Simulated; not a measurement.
# Short-range order in amorphous Ge₈Sb₈NTe₂₀

Amorphous Ge₈Sb₈NTe₂₀ at 6.45 g/cm³. 74 atoms were held at 1600 K for 0.7 ps with the machine-learned potential MACE-MP-0b2 and cooled to 300 K within 2.7 ps, a quench that leaves the atoms little time to order. After that cell and atoms were relaxed with PBE+D3(BJ), which took the density from 5.71 to 6.45 g/cm³. g(r) compares the number of pairs at each distance with that of a uniform spread of atoms; distances are smeared by 0.07 Å. Other pairs aren't drawn.

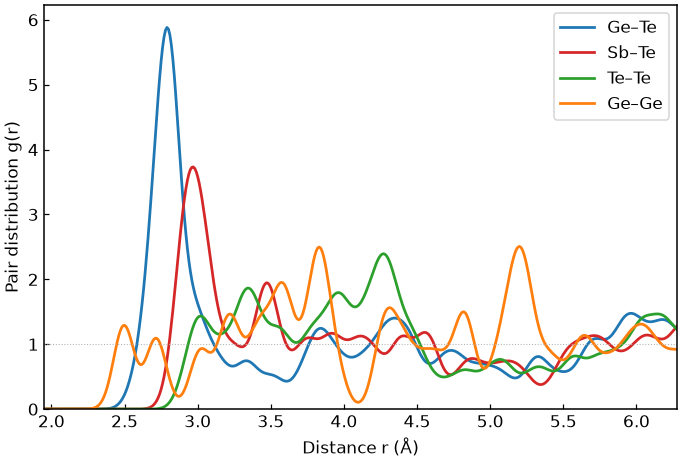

g(r) of Ge–Te peaks at 2.8 Å. Counted to 3.3 Å, a Ge atom has 3.4 Te neighbours on average, and 0.1 Å less or more makes that 3.3 or 3.7. Its N neighbours aren't counted here. g(r) of Sb–Te peaks at 3.0 Å. The first shell has no sharp end: counted to 3.3 Å, a Sb atom has 2.4 Te neighbours on average, and 0.1 Å less or more makes that 2.1 or 2.6. Its N neighbours aren't counted here. The curves end at 6.3 Å, half the width of the periodic box.

Unless a measurement is named, the values are calculated.

The run (cell relaxation, PBE+D3(BJ), Ge8Sb8Te20N, 74 atoms, k-mesh 1×1×1, cutoff 420 eV) took 25 min on 4 threads of Arm Neoverse V2, shared host.
